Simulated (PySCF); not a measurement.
# WCl3O radical: EPR parameters

Wanted: EPR parameters for WCl3O radical (`[O]=[W]([Cl])([Cl])[Cl]`).

Programs: PySCF 2.14.0, with routines of our own; each step states its level. All values are computed. Atoms count from 0.

### 1 The starting structure

5 atoms, charge 0, multiplicity 2; geometry from: GFN2-xTB.

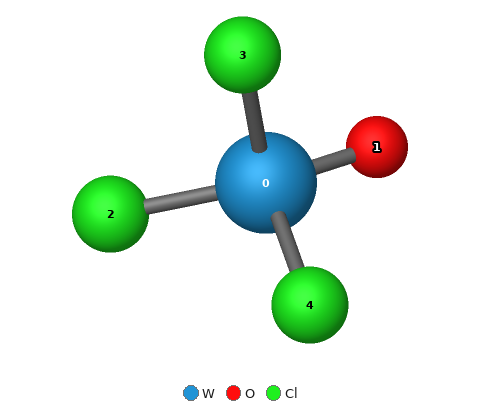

The starting geometry (tungsten blue, oxygen red, chlorine green); sticks join atoms by distance alone.

### 2 Geometry optimisation at PBE0-D3(BJ)/def2-SVP

What the job is given:

```
{"job": {"xc": "PBE0", "basis": "def2-SVP", "d3": "d3bj", "grid": 1, "maxiter": 30, "shake": 0.03, "kind": "geom"}, "charge": 0, "multiplicity": 2}
W      0.250540    -0.079030     0.276540
O     -0.153350    -0.030630     1.896610
Cl     1.999390     0.003940    -0.823750
Cl    -0.959510     1.627590    -0.680320
Cl    -1.062220    -1.632360    -0.731210
```

Run with:

```
$ OMP_NUM_THREADS=1 python heavy_run.py task.json out
```

One launch serves the whole session: the jobs run in the order shown.

Standard output:

```text
step   0  E = -1522.04774015  max force = 0.127877
step   1  E = -1522.07567323  max force = 0.025252
step   2  E = -1522.07833112  max force = 0.012651
step   3  E = -1522.07894774  max force = 0.004968
step   4  E = -1522.07920292  max force = 0.002595
step   5  E = -1522.07925990  max force = 0.001393
step   6  E = -1522.07929604  max force = 0.002077
step   7  E = -1522.07932064  max force = 0.002681
step   8  E = -1522.07933154  max force = 0.002085
step   9  E = -1522.07935951  max force = 0.001051
step  10  E = -1522.07939308  max force = 0.001431
step  11  E = -1522.07941726  max force = 0.001316
step  12  E = -1522.07943625  max force = 0.000584
step  13  E = -1522.07944235  max force = 0.000347
optimisation converged
```

Run time: 4.5 min. Hardware: 1 thread of Arm Neoverse N1, shared host; peak memory 0.45 GiB.

The steps of the relaxation:

```tsv
step	energy from step 0 (eV)	largest force component (eV/Å)
0	0.0000	6.5757
1	-0.7601	1.2985
2	-0.8324	0.6505
3	-0.8492	0.2555
4	-0.8561	0.1334
5	-0.8577	0.0716
6	-0.8587	0.1068
7	-0.8593	0.1379
8	-0.8596	0.1072
9	-0.8604	0.0540
10	-0.8613	0.0736
11	-0.8620	0.0677
12	-0.8625	0.0300
13	-0.8627	0.0178
```

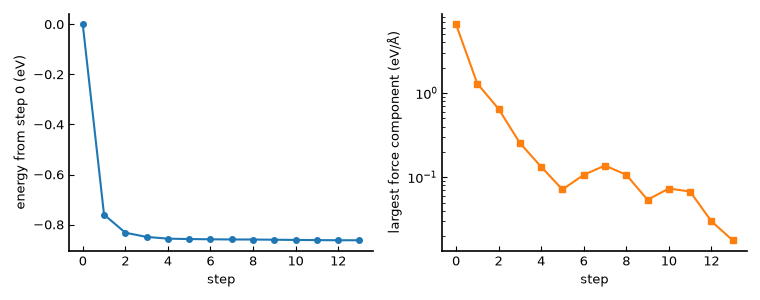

Energy and largest force along the relaxation.

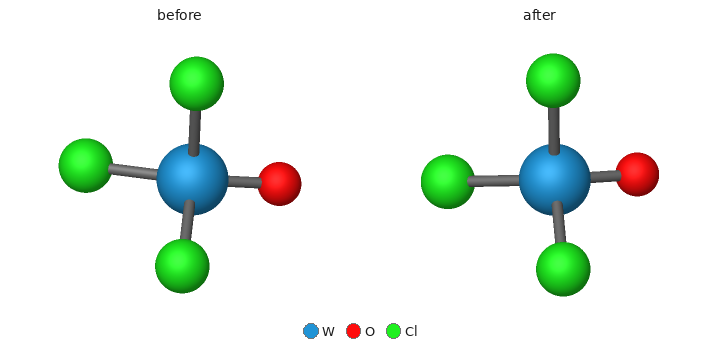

Before and after, at one scale.

Distances of close pairs at the start and the end, largest changes first:

```tsv
bond	before (Å)	after (Å)	change (Å)
W0–Cl2	2.068	2.275	+0.207
W0–Cl3	2.301	2.271	-0.030
W0–Cl4	2.270	2.277	+0.007
W0–O1	1.670	1.677	+0.006
```

The next job starts from the end point, and lists it.

```tsv
at the end point	value
point group (found at 0.08 Å tolerance)	C1
rotational constants (GHz, main isotopes)	1.672, 1.342, 1.076
dipole moment (D)	1.21
⟨S²⟩	0.755
```

### 3 EPR parameters: PBE0/pcH-1 W:dyall-v2z Cl:us-pcH-1, spin–orbit

What the job is given:

```
{"job": {"kind": "hepr", "xc": "PBE0", "basis": {"default": "pcH-1", "W": "dyall-v2z", "Cl": "us-pcH-1"}, "rel": "so"}, "charge": 0, "multiplicity": 2}
W      0.138979    -0.062460     0.157448
O     -0.062753     0.154107     1.807936
Cl     2.255695    -0.262461    -0.651508
Cl    -0.913961     1.696682    -0.818283
Cl    -1.343110    -1.636358    -0.557723
```

Level: PBE0/pcH-1 W:dyall-v2z Cl:us-pcH-1 EPR parameters from three collinear SCF solutions, X2C with spin-orbit coupling, screened-nuclear two-electron part, Gaussian nuclei, gas phase.

Standard output:

```text
spin-free SCF
start: lowest of 5 solutions in x2c-SVPall, at 0.0000 0.0000 0.0000 0.0000 0.0197 Eh above it
final grid: 62040 points
cycle   1  E = -17603.3471229719  dE = -1.069e+00  |g| = 2.071e+00  |ddm| = 1.052e+00
cycle   2  E = -17603.3313162213  dE =  1.581e-02  |g| = 2.312e-01  |ddm| = 2.161e-01
cycle   3  E = -17603.1366401609  dE =  1.947e-01  |g| = 8.440e-01  |ddm| = 5.987e-01
cycle   4  E = -17603.3485799511  dE = -2.119e-01  |g| = 6.715e-02  |ddm| = 3.976e-01
cycle   5  E = -17603.3505946852  dE = -2.015e-03  |g| = 2.759e-02  |ddm| = 6.749e-02
cycle   6  E = -17603.3508617814  dE = -2.671e-04  |g| = 5.781e-03  |ddm| = 1.466e-02
cycle   7  E = -17603.3508664078  dE = -4.626e-06  |g| = 1.608e-03  |ddm| = 3.629e-03
cycle   8  E = -17603.3508673026  dE = -8.947e-07  |g| = 2.290e-04  |ddm| = 1.012e-03
cycle   9  E = -17603.3508673527  dE = -5.016e-08  |g| = 1.078e-04  |ddm| = 3.828e-04
cycle  10  E = -17603.3508673681  dE = -1.540e-08  |g| = 5.041e-05  |ddm| = 2.218e-04
cycle  11  E = -17603.3508673763  dE = -8.153e-09  |g| = 2.906e-05  |ddm| = 2.478e-04
converged SCF energy = -17603.3508673763
two-component SCF, magnetisation along principal axis 1
cycle   1  E = -17596.0430131839  dE = -1.760e+04  |FDS-SDF| = 4.285e+02
cycle   2  E = -17615.3080652165  dE = -1.927e+01  |FDS-SDF| = 1.366e+00
cycle   3  E = -17615.3120743990  dE = -4.009e-03  |FDS-SDF| = 1.124e-01
cycle   4  E = -17615.3119546965  dE =  1.197e-04  |FDS-SDF| = 1.504e-01
cycle   5  E = -17615.3126981212  dE = -7.434e-04  |FDS-SDF| = 2.830e-02
cycle   6  E = -17615.3128610813  dE = -1.630e-04  |FDS-SDF| = 1.701e-02
cycle   7  E = -17615.3129948150  dE = -1.337e-04  |FDS-SDF| = 6.791e-03
cycle   8  E = -17615.3131762264  dE = -1.814e-04  |FDS-SDF| = 5.846e-03
cycle   9  E = -17615.3132775767  dE = -1.014e-04  |FDS-SDF| = 3.197e-03
cycle  10  E = -17615.3133434059  dE = -6.583e-05  |FDS-SDF| = 1.869e-03
cycle  11  E = -17615.3133698393  dE = -2.643e-05  |FDS-SDF| = 9.969e-04
cycle  12  E = -17615.3133738523  dE = -4.013e-06  |FDS-SDF| = 6.320e-04
cycle  13  E = -17615.3133756707  dE = -1.818e-06  |FDS-SDF| = 2.713e-04
cycle  14  E = -17615.3133758388  dE = -1.681e-07  |FDS-SDF| = 1.319e-04
cycle  15  E = -17615.3133758667  dE = -2.784e-08  |FDS-SDF| = 9.582e-05
cycle  16  E = -17615.3133758810  dE = -1.433e-08  |FDS-SDF| = 1.029e-04
cycle  17  E = -17615.3133758935  dE = -1.252e-08  |FDS-SDF| = 6.973e-05
converged, E = -17615.3133758935
two-component SCF, magnetisation along principal axis 2
cycle   1  E = -17596.0430131836  dE = -1.760e+04  |FDS-SDF| = 4.285e+02
cycle   2  E = -17615.3080710215  dE = -1.927e+01  |FDS-SDF| = 1.366e+00
cycle   3  E = -17615.3120814933  dE = -4.010e-03  |FDS-SDF| = 1.124e-01
cycle   4  E = -17615.3119608193  dE =  1.207e-04  |FDS-SDF| = 1.504e-01
cycle   5  E = -17615.3127040589  dE = -7.432e-04  |FDS-SDF| = 2.830e-02
cycle   6  E = -17615.3128661312  dE = -1.621e-04  |FDS-SDF| = 1.701e-02
cycle   7  E = -17615.3129989776  dE = -1.328e-04  |FDS-SDF| = 6.760e-03
cycle   8  E = -17615.3131776090  dE = -1.786e-04  |FDS-SDF| = 5.816e-03
cycle   9  E = -17615.3132763176  dE = -9.871e-05  |FDS-SDF| = 3.164e-03
cycle  10  E = -17615.3133401540  dE = -6.384e-05  |FDS-SDF| = 1.860e-03
cycle  11  E = -17615.3133663122  dE = -2.616e-05  |FDS-SDF| = 9.961e-04
cycle  12  E = -17615.3133703754  dE = -4.063e-06  |FDS-SDF| = 6.280e-04
cycle  13  E = -17615.3133721545  dE = -1.779e-06  |FDS-SDF| = 2.590e-04
cycle  14  E = -17615.3133722878  dE = -1.333e-07  |FDS-SDF| = 1.124e-04
cycle  15  E = -17615.3133723015  dE = -1.368e-08  |FDS-SDF| = 7.536e-05
converged, E = -17615.3133723015
two-component SCF, magnetisation along principal axis 3
cycle   1  E = -17596.0430131837  dE = -1.760e+04  |FDS-SDF| = 4.285e+02
cycle   2  E = -17615.3080650622  dE = -1.927e+01  |FDS-SDF| = 1.366e+00
cycle   3  E = -17615.3120863153  dE = -4.021e-03  |FDS-SDF| = 1.124e-01
cycle   4  E = -17615.3119877087  dE =  9.861e-05  |FDS-SDF| = 1.504e-01
cycle   5  E = -17615.3127422109  dE = -7.545e-04  |FDS-SDF| = 2.841e-02
cycle   6  E = -17615.3129223212  dE = -1.801e-04  |FDS-SDF| = 1.716e-02
cycle   7  E = -17615.3130729917  dE = -1.507e-04  |FDS-SDF| = 7.267e-03
cycle   8  E = -17615.3133046402  dE = -2.316e-04  |FDS-SDF| = 6.389e-03
cycle   9  E = -17615.3134538728  dE = -1.492e-04  |FDS-SDF| = 3.937e-03
cycle  10  E = -17615.3135769880  dE = -1.231e-04  |FDS-SDF| = 2.506e-03
cycle  11  E = -17615.3136392183  dE = -6.223e-05  |FDS-SDF| = 1.364e-03
cycle  12  E = -17615.3136487548  dE = -9.537e-06  |FDS-SDF| = 8.656e-04
cycle  13  E = -17615.3136526247  dE = -3.870e-06  |FDS-SDF| = 3.585e-04
cycle  14  E = -17615.3136529423  dE = -3.176e-07  |FDS-SDF| = 1.716e-04
cycle  15  E = -17615.3136529905  dE = -4.819e-08  |FDS-SDF| = 1.204e-04
cycle  16  E = -17615.3136530153  dE = -2.476e-08  |FDS-SDF| = 1.327e-04
cycle  17  E = -17615.3136530341  dE = -1.881e-08  |FDS-SDF| = 8.689e-05
converged, E = -17615.3136530341

g tensor 1.43884 1.68899 1.71860   isotropic 1.61548

Hyperfine (MHz)
atom isotope      a_iso        A1        A2        A3
  0   183W     -180.07    -371.18     -90.41     -78.63
  1    17O       -1.53     -12.68       0.11       7.97
  2   35Cl       11.23      -0.72       3.14      31.27
  3   35Cl       20.07     -15.52      29.63      46.10
  4   35Cl       19.62     -12.43      26.87      44.41

Field gradients (au) and densities at the nuclei (bohr^-3)
atom        Vxx        Vyy        Vzz        centre      nuclear mean
  0 W      0.5937     1.6039    -2.1976    1428074.030    1323979.967
  1 O      0.0286     0.3027    -0.3313        312.979        312.969
  2 Cl    -0.1243    -0.9017     1.0259       3552.141       3548.063
  3 Cl    -0.6407    -1.1024     1.7432       3552.139       3548.061
  4 Cl    -0.5319    -1.0419     1.5738       3552.133       3548.056
without picture change
  0 W                           -2.8391                   3648610.892
```

Wall time 32 min (1 thread of Arm Neoverse N1, shared host); peak memory 1.6 GiB.

In short:

```tsv
quantity	value
g(iso)	1.6155
```

Mulliken spin populations:

```tsv
atom	value (e)
W0	0.90
O1	-0.06
Cl2	0.02
Cl3	0.07
Cl4	0.07
```

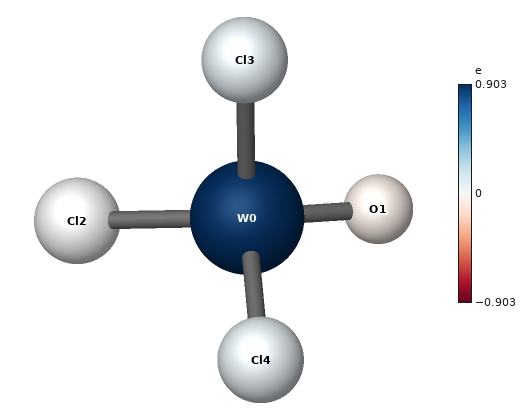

Mulliken spin populations, as colours on the atoms.

### 4 EPR parameters: PBE0/pcH-1 W:dyall-v2z Cl:us-pcH-1, spin-free

What the job is given:

```
{"job": {"kind": "hepr", "xc": "PBE0", "basis": {"default": "pcH-1", "W": "dyall-v2z", "Cl": "us-pcH-1"}, "rel": "sf"}, "charge": 0, "multiplicity": 2}
W      0.138979    -0.062460     0.157448
O     -0.062753     0.154107     1.807936
Cl     2.255695    -0.262461    -0.651508
Cl    -0.913961     1.696682    -0.818283
Cl    -1.343110    -1.636358    -0.557723
```

Method: PBE0/pcH-1 W:dyall-v2z Cl:us-pcH-1 EPR parameters from three collinear SCF solutions, X2C without spin-orbit coupling, Gaussian nuclei, gas phase.

Standard output:

```text
spin-free SCF
start: lowest of 5 solutions in x2c-SVPall, at 0.0000 0.0000 0.0000 0.0000 0.0197 Eh above it
final grid: 62040 points
cycle   1  E = -17603.3471229719  dE = -1.069e+00  |g| = 2.071e+00  |ddm| = 1.052e+00
cycle   2  E = -17603.3313162213  dE =  1.581e-02  |g| = 2.312e-01  |ddm| = 2.161e-01
cycle   3  E = -17603.1366401609  dE =  1.947e-01  |g| = 8.440e-01  |ddm| = 5.987e-01
cycle   4  E = -17603.3485799511  dE = -2.119e-01  |g| = 6.715e-02  |ddm| = 3.976e-01
cycle   5  E = -17603.3505946852  dE = -2.015e-03  |g| = 2.759e-02  |ddm| = 6.749e-02
cycle   6  E = -17603.3508617814  dE = -2.671e-04  |g| = 5.781e-03  |ddm| = 1.466e-02
cycle   7  E = -17603.3508664078  dE = -4.626e-06  |g| = 1.608e-03  |ddm| = 3.629e-03
cycle   8  E = -17603.3508673026  dE = -8.947e-07  |g| = 2.290e-04  |ddm| = 1.012e-03
cycle   9  E = -17603.3508673527  dE = -5.016e-08  |g| = 1.078e-04  |ddm| = 3.828e-04
cycle  10  E = -17603.3508673681  dE = -1.540e-08  |g| = 5.041e-05  |ddm| = 2.218e-04
cycle  11  E = -17603.3508673763  dE = -8.153e-09  |g| = 2.906e-05  |ddm| = 2.478e-04
converged SCF energy = -17603.3508673763
two-component SCF, magnetisation along principal axis 1
cycle   1  E = -17603.3508673780  dE = -1.760e+04  |FDS-SDF| = 4.109e-05
cycle   2  E = -17603.3508673781  dE = -7.640e-11  |FDS-SDF| = 7.926e-05
converged, E = -17603.3508673781
two-component SCF, magnetisation along principal axis 2
cycle   1  E = -17603.3508673779  dE = -1.760e+04  |FDS-SDF| = 4.109e-05
cycle   2  E = -17603.3508673784  dE = -4.620e-10  |FDS-SDF| = 7.926e-05
converged, E = -17603.3508673784
two-component SCF, magnetisation along principal axis 3
cycle   1  E = -17603.3508673778  dE = -1.760e+04  |FDS-SDF| = 4.109e-05
cycle   2  E = -17603.3508673781  dE = -2.583e-10  |FDS-SDF| = 7.926e-05
converged, E = -17603.3508673781

g tensor 2.00261 2.00261 2.00302   isotropic 2.00275

Hyperfine (MHz)
atom isotope      a_iso        A1        A2        A3
  0   183W      -95.59    -162.54     -74.30     -49.94
  1    17O        3.59      -1.60       0.09      12.27
  2   35Cl        1.83      -7.15      -2.48      15.13
  3   35Cl        4.89     -19.64     -11.26      45.57
  4   35Cl        6.02     -16.52      -9.11      43.71

Field gradients (au) and densities at the nuclei (bohr^-3)
atom        Vxx        Vyy        Vzz        centre      nuclear mean
  0 W      0.5729     1.7335    -2.3064    1421321.240    1317347.787
  1 O      0.0230     0.3186    -0.3416        312.982        312.971
  2 Cl    -0.0818    -0.9208     1.0025       3552.153       3548.076
  3 Cl    -0.6285    -1.1570     1.7855       3552.149       3548.071
  4 Cl    -0.5157    -1.0846     1.6003       3552.143       3548.065
without picture change
  0 W                           -2.9489                   3649101.198
```

It took 9.2 min on 1 thread of Arm Neoverse N1, shared host; peak memory 1.4 GiB.

In short:

```tsv
quantity	value
g(iso)	2.0027
```

### 5 What came out

| quantity | value |
| --- | --- |
| point group | C1 |
| rotational constants (main isotopes) | 1.67, 1.34, 1.08 GHz |
| g(iso) (step 3, PBE0/pcH-1 W:dyall-v2z Cl:us-pcH-1, spin–orbit) | 1.6155 |
| a(iso) (step 3, PBE0/pcH-1 W:dyall-v2z Cl:us-pcH-1, spin–orbit) | 183W W0 -180.1, 35Cl Cl3 20.1, 35Cl Cl4 19.6 MHz |
| g(iso) (step 4, PBE0/pcH-1 W:dyall-v2z Cl:us-pcH-1, spin-free) | 2.0027 |
| a(iso) (step 4, PBE0/pcH-1 W:dyall-v2z Cl:us-pcH-1, spin-free) | 183W W0 -95.6, 35Cl Cl4 6.0, 35Cl Cl3 4.9 MHz |

The start was shaken at random, so part of the energy gained undoes that. Relaxing lowered the energy by 0.863 eV in 13 steps; the close pair that moved most is W0–Cl2, from 2.068 to 2.275 Å. Without spin-orbit coupling g stays near the free electron's, so those rows hold no g shift.
